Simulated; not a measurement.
# Run report: SrAg₂Si₂, single-point calculation

System: SrAg₂Si₂ (5 atoms in the cell).
Method: DFT r2SCAN, scalar-relativistic, plane waves, PAW, no spin polarisation.

It belongs to a series of runs on one base structure; here: states of the whole zone by energy, transport at constant relaxation time. Figures and captions count atoms from 1; the log counts them from 0 in places.

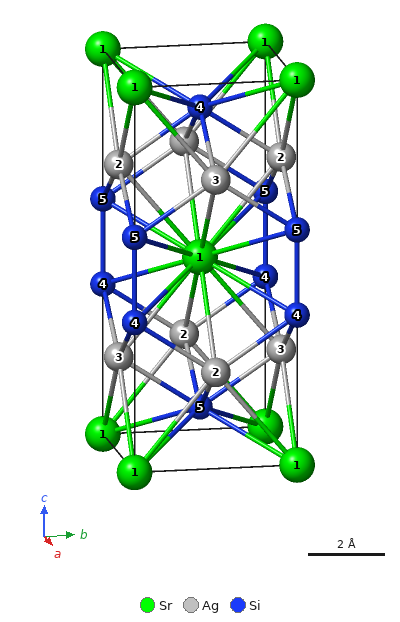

*The input geometry (ball-and-stick view of the cell 2 times as large as that of the calculation, set on its symmetry axes, seen slightly off an axis; atoms are numbered from 1 in the order of the input). An atom can appear more than once, as a periodic image.*

### Input file
```yaml
crystal:
  lattice:
    - [-2.1898773423, 2.1898773423, 5.2405997343]
    - [2.1898773423, -2.1898773423, 5.2405997343]
    - [2.1898773423, 2.1898773423, -5.2405997343]
  atoms:
    - { symbol: Sr, position: [0.0, 0.0, 0.0] }
    - { symbol: Ag, position: [0.75, 0.25, 0.5] }
    - { symbol: Ag, position: [0.25, 0.75, 0.5] }
    - { symbol: Si, position: [0.3893237099, 0.3893237099, 0.0] }
    - { symbol: Si, position: [0.6106762901, 0.6106762901, 0.0] }
basis:
  ecutwfc: 500
  ecutrho_ratio: 4
kpoints:
  mp_grid: { grid: [10, 10, 10] }
hamiltonian:
  xc: r2scan
scf:
  occupations: { method: gaussian, width: 0.05 }
output:
  forces: true
  stress: true
  eigenvalues: true
  states_by_energy: { minimum_broadening: 0.05 }
```

Launch command:
```bash
dft run input.yaml --threads 8 --pin off --max-ram 15360MiB --backend cpu --events-out ev --progress --plain --runs-dir out
```

### Output
```
Engine: dft, aarch64-unknown-linux-gnu
Pseudopotentials: kind: paw
Pseudopotential: Sr, paw, valence charge 10, recommended cutoff 500 eV (meta_gga), Sr.paw
Pseudopotential: Ag, paw, valence charge 19, recommended cutoff 500 eV (meta_gga), Ag.paw
Pseudopotential: Si, paw, valence charge 4, recommended cutoff 500 eV (meta_gga), Si.paw
Functional definition: r2SCAN
  parameter k0 = 0.174
  parameter k1 = 0.065
  parameter a1 = 4.9479
  exchange = r2scan_x(k0 = k0, k1 = k1, a1 = a1)
  correlation = r2scan_c
Crystal: 5 atoms, lattice volume = 100.527 Å³
Basis set: ecut = 500 eV, 2515 PW (Γ), exchange–correlation on 180×180×180 points (64 copies of the dense FFT grid, shifted against one another)
Bands: 34, of which v1, the nominal top of the filled ones, is band 28 counted from 1 (27 counted from 0)
Symmetry: 16 space group operations
Space group: I4/mmm (ITA 139), of the structure as read, at distance tolerance 4.6e-5 Å
k-points: 102 of 1000
Non-local potential: Sr, projectors of the file, l = 0: 3, l = 1: 2, l = 2: 2
Non-local potential: Ag, projectors of the file, l = 0: 3, l = 1: 2, l = 2: 2, l = 3: 1
Non-local potential: Si, projectors of the file, l = 0: 2, l = 1: 2, l = 2: 2
PAW form: soft (Blöchl's): semilocal exchange-correlation on the pseudo side does not see the compensation charge
PAW frozen core: Sr, regenerated for the run's functional (the file was generated under x = pbe(κ = 0.804, μ = 0.2195149727645171), c = pbe(β = 0.06672455060314922))
PAW frozen core: Ag, regenerated for the run's functional (the file was generated under x = pbe(κ = 0.804, μ = 0.2195149727645171), c = pbe(β = 0.06672455060314922))
PAW frozen core: Si, regenerated for the run's functional (the file was generated under x = pbe(κ = 0.804, μ = 0.2195149727645171), c = pbe(β = 0.06672455060314922))
PAW one-centre angular grid: Sr, 302 points (default); XC on 160 Gauss nodes
PAW one-centre angular grid: Ag, 590 points (default); XC on 160 Gauss nodes
PAW one-centre angular grid: Si, 302 points (default); XC on 160 Gauss nodes
Initial density: superposition of atomic densities (neutral atoms: chi_scale 0, normalization atom), corrected by the library's trained network
Initial wavefunctions: pseudopotential atomic-orbital guess
Functional: x = r2scan, c = r2scan; τ floored in thin density (d = 2e-4 eV/Å³)
SCF iter   1: F=—  HF=-20042.631603 eV  |F-HF|=—  |Δ(HF+E_count)|=         —  Δρ=7.55e-3  dr2=8.56e-2  dr2_τ=1.68e-2  ethr=1.77e-3  ⟨swp⟩=7.9  Hψ=17049  notcnv=0  defer=19
preconditioner: auto → Kerker (q_TF=auto, 2.475 Å⁻¹)  [metal: Δε(μ)=0.023 eV  Ē_g=10.515 eV  σ=0.050 eV  W_gap=0.25  n_scr=32 (ndim 8)  ℏωp=22.8 eV  f_vac=0.000  D(μ)=1.28/eV (n_scr^D=2)]
SCF iter   2: F=—  HF=-20042.694658 eV  |F-HF|=—  |Δ(HF+E_count)|=   6.31e-2  Δρ=3.76e-3  dr2=1.63e-2  dr2_τ=1.15e-3  ethr=1.53e-4  ⟨swp⟩=2.4  Hψ=6156  notcnv=0  defer=168
SCF iter   3: F=—  HF=-20042.693003 eV  |F-HF|=—  |Δ(HF+E_count)|=   1.66e-3  Δρ=1.68e-3  dr2=5.27e-3  dr2_τ=9.45e-5  ethr=2.92e-5  ⟨swp⟩=1.3  Hψ=3374  notcnv=0  defer=168
SCF iter   4: F=—  HF=-20042.692060 eV  |F-HF|=—  |Δ(HF+E_count)|=   9.43e-4  Δρ=5.21e-4  dr2=5.03e-4  dr2_τ=9.61e-6  ethr=9.41e-6  ⟨swp⟩=2.2  Hψ=4730  notcnv=0  defer=168
SCF iter   5: F=—  HF=-20042.691987 eV  |F-HF|=—  |Δ(HF+E_count)|=   7.25e-5  Δρ=1.57e-4  dr2=3.21e-5  dr2_τ=1.31e-6  ethr=8.99e-7  ⟨swp⟩=2.0  Hψ=5221  notcnv=0  defer=168
SCF iter   6: F=—  HF=-20042.691952 eV  |F-HF|=—  |Δ(HF+E_count)|=   3.57e-5  Δρ=3.25e-5  dr2=1.24e-6  dr2_τ=6.08e-8  ethr=5.73e-8  ⟨swp⟩=2.0  Hψ=5353  notcnv=0  defer=168
SCF iter   7: F=—  HF=-20042.691952 eV  |F-HF|=—  |Δ(HF+E_count)|=   7.93e-7  Δρ=1.23e-5  dr2=1.90e-7  dr2_τ=6.89e-9  ethr=2.21e-9  ⟨swp⟩=2.0  Hψ=5214  notcnv=0  defer=168
SCF iter   8: F=-20042.691952 eV  HF=-20042.691952 eV  |F-HF|=5.38e-10  |Δ(HF+E_count)|=   7.24e-8  Δρ=1.80e-6  dr2=4.40e-9  dr2_τ=3.61e-10  ethr=1.79e-10  ⟨swp⟩=11.5  Hψ=16113  notcnv=0
SCF 1 converged in 8 iterations: F = -20042.691952 eV  dr2 = 4.40e-9
  greatest PAW one-centre occupation: 1.000 electrons in one spin orbital (limit 2), on the Ag atom at site 2 (counted from 0), in its partial waves of l = 0
```

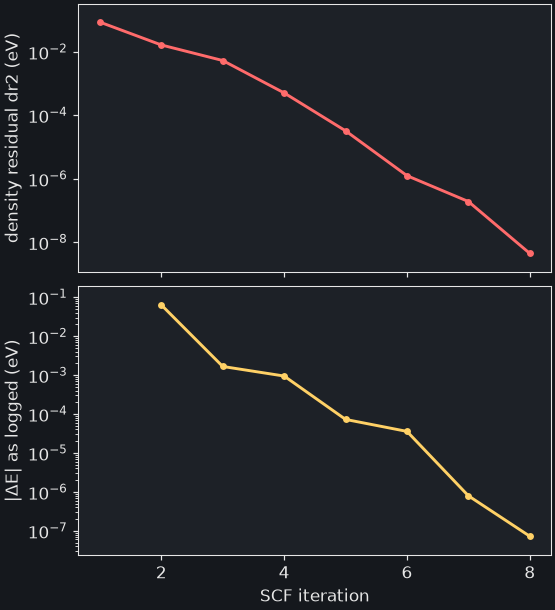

*Convergence of the self-consistent field: density residual dr2 and size of the energy change against the SCF iteration.*

The residual falls at every step.

```
NSCF: frozen V_eff on 8 k-points
SCF converged after 8 iterations
Free energy (F): -20042.691952 eV
Harris-Foulkes:  -20042.691952 eV  (|F-HF|=5.38e-10)
Internal energy: -20042.690304 eV  (E = F + TS)
E sigma→0 (E₀):  -20042.691128 eV
Entropy (-TS):   -0.001648 eV (-0.330 meV/atom)
Fermi energy:    11.491565 eV
--- Per-component energies (eV) ---
  E_band       = -765.272333
  E_kinetic    = 1381.342784
  E_local      = -7318.653965  (includes V_loc(G=0)·N_el)
  E_nonlocal   = 409.296838
  E_hartree    = 3206.122356
  E_xc         = -625.055345
  E_vxc        = -806.446566  (∫ρ·V_xc dr)
  E_paw        = -11595.528856  (= ΣΔE_a)
  E_vpaw       = -895.009201  (= ΣTr[D̂ρ^β])
  E_aug_tail   = 0.000147  (compensation charges beyond the density's cutoff)
  E_vtau       = 51.952969  (kinetic-family band-sum trace: ∫τ·v_τ [+ j·A + Jᵃ·Aᵃ] dr)
  E_ewald      = -5498.896738
  E_core_change = -1.317524  (= ΣΔE_core)
  E_smearing   = -0.001648  (= −TS)
  E_closure    = 0.000000  (closes the sum)
  Σ components = -20042.691952   (vs F -20042.691952, Δ=0.00e0)
--- Forces (eV/Å), atoms counted from 1 ---
  atom   1  Sr    -0.00000000     0.00000000     0.00000000
  atom   2  Ag     0.00000000     0.00000000     0.00000000
  atom   3  Ag     0.00000000     0.00000000     0.00000000
  atom   4  Si     0.00000000    -0.00000000    -0.01211065
  atom   5  Si     0.00000000    -0.00000000     0.01211065
  max |Σ_I F_I| component: 4.86e-17 eV/Å
--- Stress (GPa, compression-positive) ---
        0.390247      -0.000000      -0.000000
       -0.000000       0.390247      -0.000000
        0.000000      -0.000000       0.329082
  P = ⅓ Tr σ = 0.3699 GPa (3.699 kbar)
--- Band table (eV; the first three rows and the last of 102) ---
  k-point 0: bands = ["-83.6826", "-83.6783", "-46.2881", "-46.2842", "-46.2842", "-46.2812", "-46.2482", "-46.2482", "-24.7192", "-6.2375", "-6.1395", "-6.1395", "0.9862", "3.6831", "4.9999", "5.4185", "5.5173", "5.5173", "6.5050", "6.5050", "6.6828", "6.9620", "7.5445", "7.5533", "7.7224", "10.5587", "10.5587", "11.9264", "11.9264", "12.3711", "14.6238", "15.4077", "15.8877", "15.9090"]
  k-point 1: bands = ["-83.6824", "-83.6785", "-46.2878", "-46.2845", "-46.2815", "-46.2804", "-46.2520", "-46.2479", "-24.7184", "-6.2351", "-6.1551", "-6.1485", "1.1212", "3.7243", "5.1062", "5.3956", "5.5659", "5.5937", "6.3135", "6.5119", "6.6503", "6.8946", "7.3363", "7.6798", "7.7208", "10.2289", "10.5457", "11.1502", "11.4160", "13.4134", "15.4011", "15.6576", "15.7494", "16.4517"]
  k-point 2: bands = ["-83.6818", "-83.6791", "-46.2869", "-46.2854", "-46.2824", "-46.2707", "-46.2620", "-46.2471", "-24.7162", "-6.2289", "-6.1899", "-6.1721", "1.4546", "3.8258", "5.2021", "5.4448", "5.8058", "5.8196", "6.0393", "6.4806", "6.5546", "6.7290", "6.8357", "7.5221", "7.9291", "9.7521", "10.4086", "10.4894", "10.7729", "14.9128", "15.7684", "15.7701", "16.4755", "16.9875"]
  k-point 101: bands = ["-83.6826", "-83.6783", "-46.2881", "-46.2842", "-46.2842", "-46.2812", "-46.2482", "-46.2482", "-24.7188", "-6.2627", "-6.1378", "-6.1378", "1.7183", "2.7089", "5.0715", "5.4281", "5.5218", "5.5218", "5.9841", "6.4504", "6.4504", "6.5344", "6.9632", "7.5532", "9.9651", "9.9651", "11.2930", "12.3046", "14.2977", "14.3818", "14.4408", "14.4408", "15.7214", "16.0893"]
```

### Summary

```json
{"quantity": "outcome", "value": "converged"}
{"quantity": "space group (tolerance 0.01 Å)", "value": "I4/mmm (139)"}
{"quantity": "electrons treated", "value": "56"}
{"quantity": "free energy", "value": "−20042.6920 eV"}
{"quantity": "Fermi energy", "value": "11.492 eV"}
{"quantity": "gap on the k-point mesh", "value": "none (metallic)"}
{"quantity": "pressure", "value": "0.37 GPa"}
{"quantity": "largest force (length of the vector)", "value": "0.012 eV/Å"}
{"quantity": "hardware", "value": "8 threads of Arm Neoverse V2, 24 GiB of memory available, shared host"}
{"quantity": "wall time", "value": "8.2 min (CPU time 64 min)"}
{"quantity": "peak memory", "value": "2.2 GiB"}
```
